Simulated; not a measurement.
Single-point calculation of AcSb

The run: single-point calculation of AcSb (Cmcm, 4 atoms in the cell). Method and program: DFT PBE, scalar-relativistic, plane waves, PAW, no spin polarisation.

The structure was built on a prototype by a generator; it need not be a known phase. Figures and captions count atoms from 1; the log counts them from 0 in places.

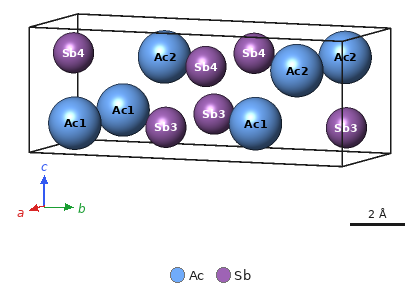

Figure 1. The structure (spheres-only view of the cell 2 times as large as that of the calculation, set on its symmetry axes, seen slightly off an axis; atoms are numbered from 1 in the order of the input).

Results in brief

| quantity | value |
| --- | --- |
| outcome | converged |
| space group (tolerance 0.01 Å) | Cmcm (63) |
| electrons treated | 72 |
| free energy | −45040.9230 eV |
| Fermi energy | 12.663 eV |
| gap on the k-point mesh | none (metallic) |
| pressure | 1.71 GPa |
| largest force (length of the vector) | 2.282 eV/Å |
| hardware | 2 threads of an x86-64 CPU, shared host |
| wall time | 12 s (CPU time 23 s) |
| peak memory | 0.84 GiB |

Remarks

Spin–orbit coupling is left out, which matters for Ac.

The input
```yaml
crystal:
  lattice:
    - [2.3807001462, -6.2910852698, 0.0]
    - [2.3807001462, 6.2910852698, 0.0]
    - [0.0, 0.0, 4.6916947478]
  atoms:
    - { symbol: Ac, position: [0.85475, 0.14525, 0.25] }
    - { symbol: Ac, position: [0.14525, 0.85475, 0.75] }
    - { symbol: Sb, position: [0.564, 0.436, 0.25] }
    - { symbol: Sb, position: [0.436, 0.564, 0.75] }
basis:
  ecutwfc: 600
  ecutrho_ratio: 5
kpoints:
  mp_grid: { grid: [4, 4, 4] }
hamiltonian:
  xc: pbe
scf:
  occupations: { method: gaussian, width: 0.05 }
output:
  forces: true
  stress: true
  eigenvalues: true
```

Log
```
Engine: dft, x86_64-unknown-linux-gnu
Pseudopotentials: kind: paw
Pseudopotential: Ac, paw, valence charge 21, recommended cutoff 590 eV (normal), Ac.paw
Pseudopotential: Sb, paw, valence charge 15, recommended cutoff 420 eV (normal), Sb.paw
Functional definition: PBE
  parameter kappa = 0.804
  parameter beta = 0.06672455060314922
  exchange = pbe_x(kappa = kappa, mu = beta*pi^2/3)
  correlation = pbe_c(beta = beta)
Crystal: 4 atoms, lattice volume = 140.537 Å³
Basis set: ecut = 600 eV, 4711 PW (Γ), exchange–correlation on 128×128×90 points (8 copies of the dense FFT grid, shifted against one another)
Bands: 44, of which v1, the nominal top of the filled ones, is band 36 counted from 1 (35 counted from 0)
Symmetry: 8 space group operations
Space group: Cmcm (ITA 63), of the structure as read, at distance tolerance 5.2e-5 Å
k-points: 21 of 64
Non-local potential: Ac, projectors of the file, l = 0: 3, l = 1: 3, l = 2: 3, l = 3: 3
Non-local potential: Sb, projectors of the file, l = 0: 2, l = 1: 2, l = 2: 2, l = 3: 2
PAW form: soft (Blöchl's): semilocal exchange-correlation on the pseudo side does not see the compensation charge
PAW one-centre angular grid: Ac, 590 points (default); XC on 64 Gauss nodes
PAW one-centre angular grid: Sb, 590 points (default); XC on 64 Gauss nodes
Initial density: superposition of atomic densities (chi_scale 0.1, normalization cell, long waves kept (reshape's long-wave potential 0.01 eV rms))
Initial wavefunctions: pseudopotential atomic-orbital guess
Functional: x = pbe(κ = 0.804, μ = 0.2195149727645171), c = pbe(β = 0.06672455060314922)
SCF iter   1: F=—  HF=-45044.775713 eV  |F-HF|=—  |Δ(HF+E_count)|=         —  Δρ=5.03e-2  dr2=1.44e1  ethr=3.10e-3  ⟨swp⟩=15.0  Hψ=5383  notcnv=0  defer=2
preconditioner: auto → Resta (q_TF=auto, 2.441 Å⁻¹)  ε∞=6.7  [insulator: Δε(μ)=0.053 eV  Ē_g=5.247 eV  σ=0.050 eV  W_gap=0.52  n_scr=38 (ndim 8)  ℏωp=12.5 eV  f_vac=0.000  D(μ)=1.90/eV (n_scr^D=8)  ε∞_Penn≈6.7]
SCF iter   2: F=—  HF=-45041.430943 eV  |F-HF|=—  |Δ(HF+E_count)|=    3.34e0  Δρ=2.00e-2  dr2=2.07e0  ethr=3.10e-3  ⟨swp⟩=4.8  Hψ=2078  notcnv=0  defer=54
preconditioner: auto → Kerker (q_TF=auto, 2.441 Å⁻¹)  [metal: Δε(μ)=0.034 eV  Ē_g=11.082 eV  σ=0.050 eV  W_gap=0.35  n_scr=38 (ndim 8)  ℏωp=16.6 eV  f_vac=0.000  D(μ)=3.72/eV (n_scr^D=26)]
SCF iter   3: F=—  HF=-45040.939921 eV  |F-HF|=—  |Δ(HF+E_count)|=   4.91e-1  Δρ=6.52e-3  dr2=1.21e-1  ethr=2.87e-3  ⟨swp⟩=4.0  Hψ=1503  notcnv=0  defer=50
SCF iter   4: F=—  HF=-45040.924476 eV  |F-HF|=—  |Δ(HF+E_count)|=   1.54e-2  Δρ=2.57e-3  dr2=1.31e-2  ethr=1.67e-4  ⟨swp⟩=3.3  Hψ=1264  notcnv=0  defer=51
SCF iter   5: F=—  HF=-45040.923032 eV  |F-HF|=—  |Δ(HF+E_count)|=   1.44e-3  Δρ=8.39e-4  dr2=1.77e-3  ethr=1.82e-5  ⟨swp⟩=2.6  Hψ=1571  notcnv=0  defer=51
SCF iter   6: F=—  HF=-45040.922914 eV  |F-HF|=—  |Δ(HF+E_count)|=   1.19e-4  Δρ=2.27e-4  dr2=1.24e-4  ethr=2.46e-6  ⟨swp⟩=2.1  Hψ=1346  notcnv=0  defer=51
SCF iter   7: F=—  HF=-45040.922913 eV  |F-HF|=—  |Δ(HF+E_count)|=   6.36e-7  Δρ=6.43e-5  dr2=1.65e-5  ethr=1.72e-7  ⟨swp⟩=2.0  Hψ=1378  notcnv=0  defer=51
SCF iter   8: F=—  HF=-45040.922985 eV  |F-HF|=—  |Δ(HF+E_count)|=   7.22e-5  Δρ=2.62e-5  dr2=3.15e-6  ethr=2.29e-8  ⟨swp⟩=2.0  Hψ=1421  notcnv=0  defer=51
SCF iter   9: F=-45040.922985 eV  HF=-45040.922985 eV  |F-HF|=2.29e-8  |Δ(HF+E_count)|=   4.79e-7  Δρ=7.04e-6  dr2=8.14e-8  ethr=1.39e-10  ⟨swp⟩=17.5  Hψ=6274  notcnv=0
SCF 1 converged in 9 iterations: F = -45040.922985 eV  dr2 = 8.14e-8
  greatest PAW one-centre occupation: 0.996 electrons in one spin orbital (limit 2), on the Sb atom at site 3 (counted from 0), in its partial waves of l = 2
SCF converged after 9 iterations
Free energy (F): -45040.922985 eV
Harris-Foulkes:  -45040.922985 eV  (|F-HF|=2.29e-8)
Internal energy: -45040.915207 eV  (E = F + TS)
E sigma→0 (E₀):  -45040.919096 eV
Entropy (-TS):   -0.007778 eV (-1.944 meV/atom)
Fermi energy:    12.663415 eV
--- Per-component energies (eV) ---
  E_band       = -1559.824085
  E_kinetic    = 1207.941890
  E_local      = -9864.839591  (includes V_loc(G=0)·N_el)
  E_nonlocal   = 1987.334017
  E_hartree    = 3808.053586
  E_xc         = -1513.622803
  E_vxc        = -638.987147  (∫ρ·V_xc dr)
  E_paw        = -32455.316344  (= ΣΔE_a)
  E_vpaw       = -1867.380219  (= ΣTr[D̂ρ^β])
  E_aug_tail   = 0.001330  (compensation charges beyond the density's cutoff)
  E_ewald      = -8210.467292
  E_smearing   = -0.007778  (= −TS)
  E_closure    = 0.000000  (closes the sum)
  Σ components = -45040.922985   (vs F -45040.922985, Δ=0.00e0)
--- Forces (eV/Å), atoms counted from 1 ---
  atom   1  Ac     0.00000000    -0.12945198     0.00000000
  atom   2  Ac     0.00000000     0.12945198     0.00000000
  atom   3  Sb     0.00000000    -2.28182056     0.00000000
  atom   4  Sb     0.00000000     2.28182056     0.00000000
  max |Σ_I F_I| component: 0.00e0 eV/Å
--- Stress (GPa, compression-positive) ---
       -1.145059       0.000000       0.000000
        0.000000      -0.744347       0.000000
        0.000000       0.000000       7.009571
  P = ⅓ Tr σ = 1.7067 GPa (17.067 kbar)
--- Band table (eV; the first three rows and the last of 21) ---
  k-point 0: bands = ["-62.2358", "-62.2357", "-62.2290", "-62.2289", "-62.2283", "-62.2282", "-62.2215", "-62.2215", "-62.2204", "-62.2204", "-22.9816", "-22.9446", "-16.5356", "-16.4484", "-16.4286", "-16.4052", "-16.3231", "-16.3223", "-16.3056", "-16.3027", "-16.2912", "-16.2522", "-3.0586", "-2.7801", "-2.7162", "-2.5986", "-2.5241", "-2.5092", "1.2031", "4.8010", "8.9854", "9.7189", "9.7235", "10.5886", "12.5105", "12.8009", "12.9544", "13.4786", "13.6348", "13.9390", "14.7064", "14.7988", "14.8319", "15.6121"]
  k-point 1: bands = ["-62.2358", "-62.2357", "-62.2290", "-62.2289", "-62.2283", "-62.2282", "-62.2215", "-62.2215", "-62.2204", "-62.2204", "-22.9743", "-22.9482", "-16.5373", "-16.4607", "-16.4125", "-16.3991", "-16.3519", "-16.3173", "-16.3014", "-16.2903", "-16.2873", "-16.2564", "-2.9695", "-2.8658", "-2.6845", "-2.6826", "-2.5984", "-2.5827", "1.6980", "4.3256", "8.1613", "9.7192", "10.0544", "11.2228", "11.3067", "12.1969", "13.0051", "13.2375", "14.3167", "14.8474", "15.0688", "15.5501", "15.7822", "16.5392"]
  k-point 2: bands = ["-62.2357", "-62.2357", "-62.2290", "-62.2290", "-62.2283", "-62.2283", "-62.2215", "-62.2215", "-62.2204", "-62.2204", "-22.9594", "-22.9594", "-16.5122", "-16.5122", "-16.3803", "-16.3803", "-16.3544", "-16.3544", "-16.2914", "-16.2914", "-16.2684", "-16.2684", "-2.8999", "-2.8999", "-2.7575", "-2.7575", "-2.6236", "-2.6236", "2.9342", "2.9342", "8.8796", "8.8796", "10.0751", "10.0751", "11.6700", "11.6700", "14.2274", "14.2274", "15.2199", "15.2199", "15.5419", "15.5419", "15.9161", "15.9161"]
  k-point 20: bands = ["-62.2357", "-62.2357", "-62.2290", "-62.2290", "-62.2283", "-62.2283", "-62.2215", "-62.2215", "-62.2204", "-62.2204", "-22.9593", "-22.9593", "-16.5124", "-16.5124", "-16.3802", "-16.3802", "-16.3544", "-16.3544", "-16.2914", "-16.2914", "-16.2684", "-16.2684", "-3.1260", "-3.1260", "-2.6261", "-2.6261", "-2.5283", "-2.5283", "3.0831", "3.0831", "8.3789", "8.3789", "10.3623", "10.3623", "12.2379", "12.2379", "13.1870", "13.1871", "13.7572", "13.7572", "15.4004", "15.4004", "15.9779", "15.9779"]
```

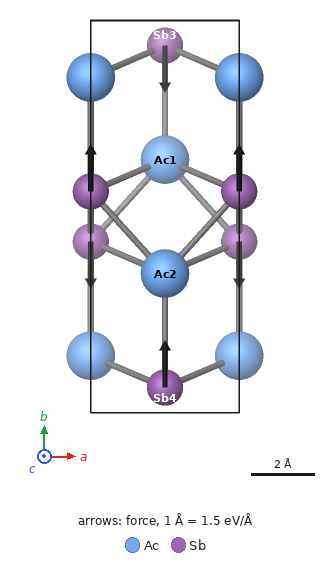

Figure 2. Forces on the atoms as black arrows (ball-and-stick view of the cell 2 times as large as that of the calculation, set on its symmetry axes, along the c axis; atoms are numbered from 1 in the order of the input); the smallest are left out. The largest act on Sb3, Sb4 (2.28 eV/Å). The geometry is not a stationary point of this energy.
